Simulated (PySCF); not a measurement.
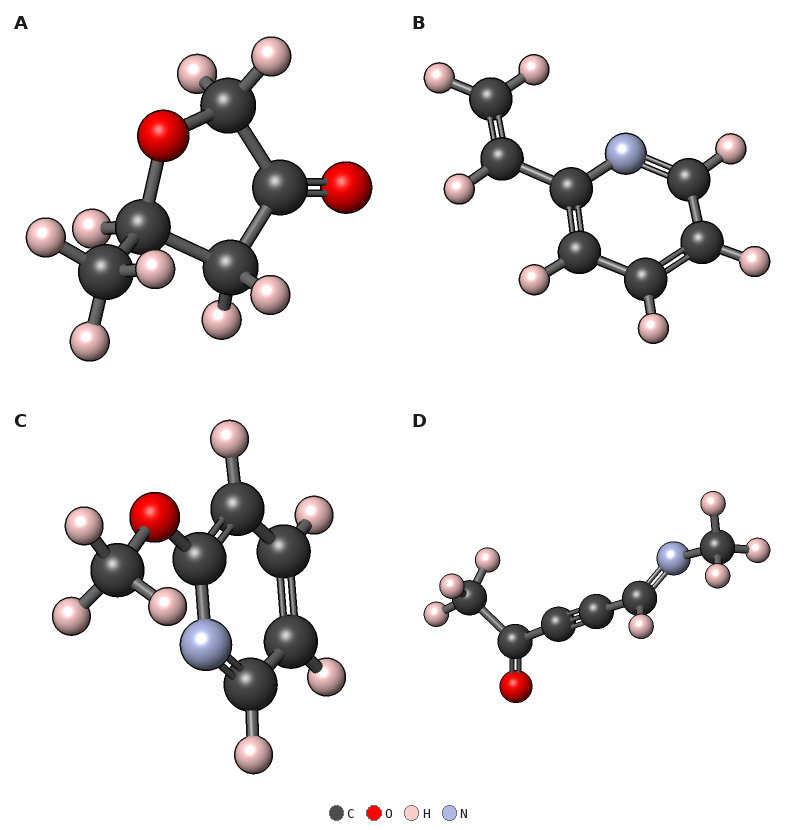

The picture comes from a calculation with PySCF.

```xyz
15
charge 0, multiplicity 1
C     3.5688   -0.3791   -0.0114
N     2.1865   -0.1157    0.1943
C     1.4039   -0.0215   -0.7890
C     0.0333    0.2673   -0.6294
C    -1.1482    0.5089   -0.5404
C    -2.5417    0.8560   -0.4535
C    -3.3707   -0.1865    0.2526
O    -2.9814    1.8854   -0.9035
H     3.8269   -1.2859    0.5380
H     4.1360    0.4419    0.4302
H     3.8503   -0.4945   -1.0680
H     1.7224   -0.1398   -1.8387
H    -4.4204    0.0939    0.2238
H    -3.2301   -1.1566   -0.2195
H    -3.0399   -0.2658    1.2868
```

> Which panel shows the molecule in this file?

D. The file holds C6H7NO, `C/N=C/C#CC(C)=O`.

Time and hardware: 4 timed runs behind this (inputs of 15 atoms) took 30 to 65 s of wall time each, on one thread (processor not recorded).
